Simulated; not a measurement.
# Geometry relaxation, with input and output: HfO₃ (part 1 of 3)

HfO₃ (slab, 4 atoms in the cell), computed with DFT PBE+D3(BJ), scalar-relativistic, plane waves, PAW, PAW set soft_1, spin-polarised.

The input holds or restrains some coordinates. Forces given for the steps count only the free coordinates.

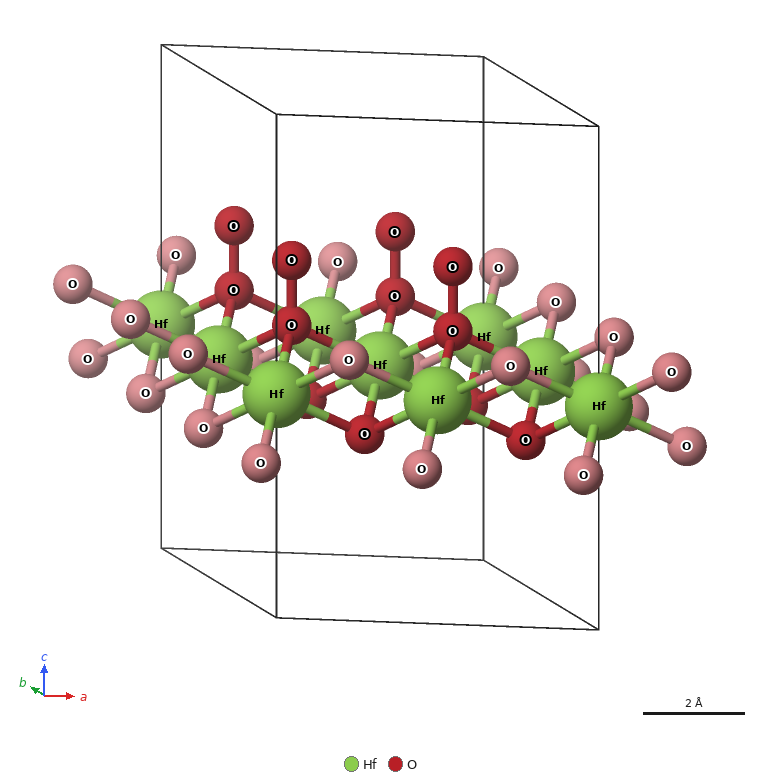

*The starting structure (ball-and-stick view of the 2 × 2 repeat of the cell, with the vacuum cut short, seen slightly off an axis; neighbours outside the cell are drawn fainter). An atom can appear more than once, as a periodic image.*

Near neighbours in the periodic cell (some may lie outside the picture): Hf has 6 O at 2.11 Å; O has 3 Hf at 2.11 Å and 1 O at 1.32 Å; O has 3 Hf at 2.11 Å; O has 1 O at 1.32 Å.

## Input file
```yaml
crystal:
  lattice:
    - [3.2429183348, 0.0, 0.0]
    - [-1.6214591674, 2.8084496603, 0.0]
    - [0.0, 0.0, 17.4470812288]
  atoms:
    - { symbol: Hf, position: [0.0, 0.0, 0.2850643354] }
    - { symbol: O, position: [0.3333333333, 0.6666666667, 0.3408639618] }
    - { symbol: O, position: [0.6666666667, 0.3333333333, 0.229264709] }
    - { symbol: O, position: [0.3333333333, 0.6666666667, 0.4165213157], spin: 2.0 }
basis:
  ecutwfc: 420
kpoints:
  mp_grid: { grid: [9, 9, 1] }
hamiltonian:
  xc: pbe
  pseudopotentials: { kind: paw, paw: { folder: soft_1 } }
  dispersion: d3bj
scf:
  occupations: { method: gaussian, width: 0.05 }
output:
  forces: true
  eigenvalues: true
  populations: true
  write_density: true
  write_potential: true
  elf: true
  volumetric_format: npy
magnetization:
  spin_polarized: true
relax:
  adjacent_minimum: "off"
  f_tol: 0.025
  max_steps: 16
  constraints: [{ sites: [0, 1, 2] }, { sites: [3], fix: xy }]
efield:
  axis: 3
  dipole_correction: true
  ramp_width: 0.04
```

Machine: 1 thread of AMD EPYC 7571, 32 GiB of memory available, shared host.

Launched with:
```bash
dft run input.yaml --threads 1 --pin off --max-ram 3072MiB --backend cpu --events-out ev --progress --plain --runs-dir out
```

## The program's output
```
Engine: dft, x86_64-unknown-linux-gnu
Pseudopotentials: kind: paw
Pseudopotential: Hf, paw, valence charge 26, recommended cutoff 420 eV (normal), [file]
Pseudopotential: O, paw, valence charge 6, recommended cutoff 420 eV (normal), [file]
Functional definition: PBE
  parameter kappa = 0.804
  parameter beta = 0.06672455060314922
  exchange = pbe_x(kappa = kappa, mu = beta*pi^2/3)
  correlation = pbe_c(beta = beta)
Crystal: 4 atoms, lattice volume = 158.901 Å³
Basis set: ecut = 420 eV, 3179 PW (Γ), exchange–correlation on 48×48×240 points (8 copies of the dense FFT grid, shifted against one another)
Bands: 28, of which v1, the nominal top of the filled ones, is band 22 counted from 1 (21 counted from 0)
Symmetry: 6 space group operations
k-points: 12 of 81 (time reversal used)
Non-local potential: Hf, projectors of the file, l = 0: 3, l = 1: 2, l = 2: 2, l = 3: 3
Non-local potential: O, projectors of the file, l = 0: 2, l = 1: 2, l = 2: 1
PAW form: soft (Blöchl's): semilocal exchange-correlation on the pseudo side does not see the compensation charge
PAW one-centre angular grid: Hf, 590 points (default); XC on 64 Gauss nodes
PAW one-centre angular grid: O, 110 points (default); XC on 64 Gauss nodes
Initial density: superposition of atomic densities (neutral atoms: chi_scale 0, normalization atom)
Starting moments: Σ|m| = 2 μB on 1 of 4 sites
Initial wavefunctions: pseudopotential atomic-orbital guess
Functional: x = pbe(κ = 0.804, μ = 0.2195149727645171), c = pbe(β = 0.06672455060314922)
SCF iter   1: F=—  HF=-17423.783711 eV  |F-HF|=—  |Δ(HF+E_count)|=         —  Δρ=6.17e-2 (↑5.44e-2 ↓6.17e-2)  dr2=1.19e1  dr2_m=1.81e0  M=0.404 μB ∫|m|=0.602 μB  β_m=0.38  ethr=3.10e-3  p=-0.000 e·Å  D=-2.96e-6 V/Å  ΔV_dip=0.00 eV  dr2_dipole=4.62e-3  V_vac-E_F(+/−)=5.11/5.11 eV  ⟨swp⟩=6.5  Hψ=3029  notcnv=0
Mixer restart at iter 1: flushing history
efield: sawtooth ramp at fractional position 0.8029 (placed from the atoms, in the widest stretch of the axis that holds none; the zero of the levels goes with the place), width 0.0400; the density the first Hamiltonian is built on has a dipole p = -0.000 e·Å; the dipole correction subtracts the counter field D = -2.96e-6 V/Å, which shifts the + side's vacuum level by +0.00 eV against the − side's; the planar-averaged density in the ramp window peaks in size at 4.9e-6 e/Å³
preconditioner: auto → LDOS  [metal: Δε(μ)=0.015 eV  Ē_g=18.055 eV  σ=0.050 eV  W_gap=0.16  n_scr=12 (ndim 8)  ℏωp=19.1 eV  f_vac=0.668  D(μ)=5.40/eV (n_scr^D=42)]
spin=Collinear: LDOS preconditioning applied to the charge; magnetization (m = ρ↑ − ρ↓) channel mixes plain (no charge-response kernel on spin).
SCF iter   2: F=—  HF=-17423.438624 eV  |F-HF|=—  |Δ(HF+E_count)|=   3.45e-1  Δρ=4.64e-2 (↑3.96e-2 ↓4.64e-2)  dr2=7.00e0  dr2_m=1.08e0  M=0.132 μB ∫|m|=0.445 μB  β_m=0.65  ethr=3.10e-3  p=-0.047 e·Å  D=-5.30e-2 V/Å  ΔV_dip=0.93 eV  dr2_dipole=4.66e-2  V_vac-E_F(+/−)=5.27/4.35 eV  ⟨swp⟩=2.0  Hψ=1161  notcnv=0  defer=38
density mixer auto → msr1: a metal under ldos (density of states about μ 0.97 of a free-electron gas's, 12 screened modes)
SCF iter   3: F=—  HF=-17423.344404 eV  |F-HF|=—  |Δ(HF+E_count)|=   9.42e-2  Δρ=8.46e-3 (↑7.35e-3 ↓8.46e-3)  dr2=4.00e-1  dr2_m=1.13e-2  M=0.000 μB ∫|m|=0.072 μB  β_m=0.74  ethr=3.10e-3  p=-0.148 e·Å  D=-1.68e-1 V/Å  ΔV_dip=2.93 eV  dr2_dipole=4.88e-2  V_vac-E_F(+/−)=6.70/3.77 eV  ⟨swp⟩=3.3  Hψ=1483  notcnv=0  defer=35
SCF iter   4: F=—  HF=-17423.369494 eV  |F-HF|=—  |Δ(HF+E_count)|=   2.51e-2  Δρ=5.24e-3 (↑3.70e-3 ↓5.24e-3)  dr2=9.92e-2  dr2_m=2.34e-3  M=0.000 μB ∫|m|=0.053 μB  β_m=0.66  ethr=9.10e-4  p=-0.204 e·Å  D=-2.32e-1 V/Å  ΔV_dip=4.05 eV  dr2_dipole=3.97e-3  V_vac-E_F(+/−)=7.83/3.77 eV  ⟨swp⟩=3.0  Hψ=1418  notcnv=0  defer=38
SCF iter   5: F=—  HF=-17423.360435 eV  |F-HF|=—  |Δ(HF+E_count)|=         —  Δρ=2.78e-3 (↑1.30e-3 ↓2.78e-3)  dr2=2.09e-2  dr2_m=3.45e-3  M=0.000 μB ∫|m|=0.025 μB  β_m=0.66  ethr=2.25e-4  p=-0.191 e·Å  D=-2.17e-1 V/Å  ΔV_dip=3.79 eV  dr2_dipole=1.67e-3  V_vac-E_F(+/−)=7.66/3.87 eV  ⟨swp⟩=2.0  Hψ=1073  notcnv=0  defer=38
SCF iter   6: F=—  HF=-17423.359400 eV  |F-HF|=—  |Δ(HF+E_count)|=   1.04e-3  Δρ=7.34e-4 (↑4.57e-4 ↓7.34e-4)  dr2=1.81e-3  dr2_m=1.67e-4  M=0.000 μB ∫|m|=0.009 μB  β_m=0.67  ethr=4.76e-5  p=-0.197 e·Å  D=-2.24e-1 V/Å  ΔV_dip=3.92 eV  dr2_dipole=1.70e-4  V_vac-E_F(+/−)=7.76/3.84 eV  ⟨swp⟩=2.0  Hψ=1016  notcnv=0  defer=38
SCF iter   7: F=—  HF=-17423.359604 eV  |F-HF|=—  |Δ(HF+E_count)|=   2.04e-4  Δρ=3.59e-4 (↑2.41e-4 ↓3.59e-4)  dr2=3.17e-4  dr2_m=4.01e-5  M=0.000 μB ∫|m|=0.004 μB  β_m=0.62  ethr=4.12e-6  p=-0.197 e·Å  D=-2.25e-1 V/Å  ΔV_dip=3.92 eV  dr2_dipole=5.02e-7  V_vac-E_F(+/−)=7.76/3.84 eV  ⟨swp⟩=2.1  Hψ=1046  notcnv=0  defer=38
SCF iter   8: F=—  HF=-17423.359645 eV  |F-HF|=—  |Δ(HF+E_count)|=   4.08e-5  Δρ=4.46e-5 (↑4.46e-5 ↓4.45e-5)  dr2=5.72e-6  dr2_m=1.04e-6  M=0.000 μB ∫|m|=0.002 μB  β_m=0.67  ethr=7.21e-7  p=-0.197 e·Å  D=-2.25e-1 V/Å  ΔV_dip=3.92 eV  dr2_dipole=1.27e-7  V_vac-E_F(+/−)=7.76/3.84 eV  ⟨swp⟩=2.0  Hψ=1050  notcnv=0  defer=38
SCF iter   9: F=—  HF=-17423.359668 eV  |F-HF|=—  |Δ(HF+E_count)|=   2.36e-5  Δρ=1.95e-5 (↑1.95e-5 ↓1.63e-5)  dr2=9.71e-7  dr2_m=2.65e-7  M=0.000 μB ∫|m|=0.001 μB  β_m=0.67  ethr=1.30e-8  p=-0.197 e·Å  D=-2.24e-1 V/Å  ΔV_dip=3.92 eV  dr2_dipole=1.53e-7  V_vac-E_F(+/−)=7.76/3.84 eV  ⟨swp⟩=3.0  Hψ=1280  notcnv=0  defer=38
SCF iter  10: F=—  HF=-17423.359671 eV  |F-HF|=—  |Δ(HF+E_count)|=   2.35e-6  Δρ=9.59e-6 (↑8.13e-6 ↓9.59e-6)  dr2=5.39e-8  dr2_m=9.89e-8  M=0.000 μB ∫|m|=0.001 μB  β_m=0.75  ethr=2.21e-9  p=-0.197 e·Å  D=-2.24e-1 V/Å  ΔV_dip=3.91 eV  dr2_dipole=2.55e-9  V_vac-E_F(+/−)=7.76/3.84 eV  ⟨swp⟩=2.1  Hψ=1176  notcnv=0  defer=38
SCF iter  11: F=—  HF=-17423.359671 eV  |F-HF|=—  |Δ(HF+E_count)|=   1.79e-7  Δρ=4.14e-6 (↑3.85e-6 ↓4.14e-6)  dr2=3.59e-8  dr2_m=1.40e-8  M=0.000 μB ∫|m|=0.000 μB  β_m=0.67  ethr=1.23e-10  p=-0.197 e·Å  D=-2.24e-1 V/Å  ΔV_dip=3.91 eV  dr2_dipole=7.18e-10  V_vac-E_F(+/−)=7.76/3.84 eV  ⟨swp⟩=3.2  Hψ=1568  notcnv=0  defer=38
SCF iter  12: F=-17423.359671 eV  HF=-17423.359671 eV  |F-HF|=9.06e-8  |Δ(HF+E_count)|=   1.39e-8  Δρ=1.87e-6 (↑1.87e-6 ↓1.09e-6)  dr2=9.94e-9  dr2_m=2.29e-9  M=0.000 μB ∫|m|=0.000 μB  ethr=8.17e-11  p=-0.197 e·Å  D=-2.24e-1 V/Å  ΔV_dip=3.91 eV  dr2_dipole=1.73e-9  V_vac-E_F(+/−)=7.76/3.84 eV  ⟨swp⟩=18.0  Hψ=6645  notcnv=0
WARN: the starting moments were not kept: the SCF closed with an absolute magnetisation of 9.6e-5 μB, where they sum to 2 μB in size (1 site). That is at most 0.1 of that sum. Measured as dr2_m measures the in/out step, that magnetisation stands 2.2e-9 eV from none, at or under the dr2_threshold of 1.6e-5 eV: it is no larger than a step whose dr2_m would equal this threshold. The system may hold no moment; this SCF shows only that its start led to no more than that. To try another start: raise the starting moments (crystal.atoms[].spin, magnetization.per_species, magnetization.initial_magnetization, or on a non-collinear deck that types none of these the spinor_matrix: blocks that start its atoms; where the total moment is fixed, keep their sum and leave initial_magnetization as it is; typed ones take the place of any that the run laid by itself, positive ones on a crystal's lanthanoids without a Hubbard term where scf.initial_density.shell_occupations: [] is typed) or, if the notice of its spin-set hold's release reads "site moments contracting" or "site moments show no strong build", lengthen the hold (scf.mixing.spin_hold: { on: { confirm: 4 } }). Each may lead to a state that holds a moment. A second SCF, from the converged charge density, with the starting moments and any scf.initial_density.shell_occupations laid on it anew, would have followed, and was not run: the deck does not ask for one (magnetization.retry_lost_moments is false, the default). To let it run, set magnetization.retry_lost_moments: true and run the deck again, where that key's refused combinations let it; where memory then withholds it, that run's warning says so.
SCF 1 converged in 12 iterations: F = -17423.359671 eV  dr2 = 9.94e-9
  greatest PAW one-centre occupation: 0.999 electrons in one spin orbital (limit 2), on the Hf atom at site 0 (counted from 0), in its partial waves of l = 3
relax step   1: F+E_penalty+E_count = -17423.35967105 eV  Δ(F+E_penalty+E_count) = +0.000e0 eV  max|allowed force component| = 4.254e0 eV/Å  Δτ_max = 0.0000 Å  (12 SCF iters, dr2 threshold 1.56e-5 eV, accepted)
Initial density: handed on by an earlier stage of this run
Starting moments: Σ|m| = 2 μB on 1 of 4 sites; this step starts from the density that it was given
Initial wavefunctions: those handed on with the density
iter 1 solved again at ethr=2.12e-4 eV; its pass at ethr=3.10e-3 eV (dr2=9.31e-2 eV) is discarded
```

Run time: the PBE+D3(BJ) relaxation behind this (4 atoms in its input) took 3.2 min of wall time on one thread of AMD EPYC 7571. The machine was shared, so the time is rough. The program was a development build.
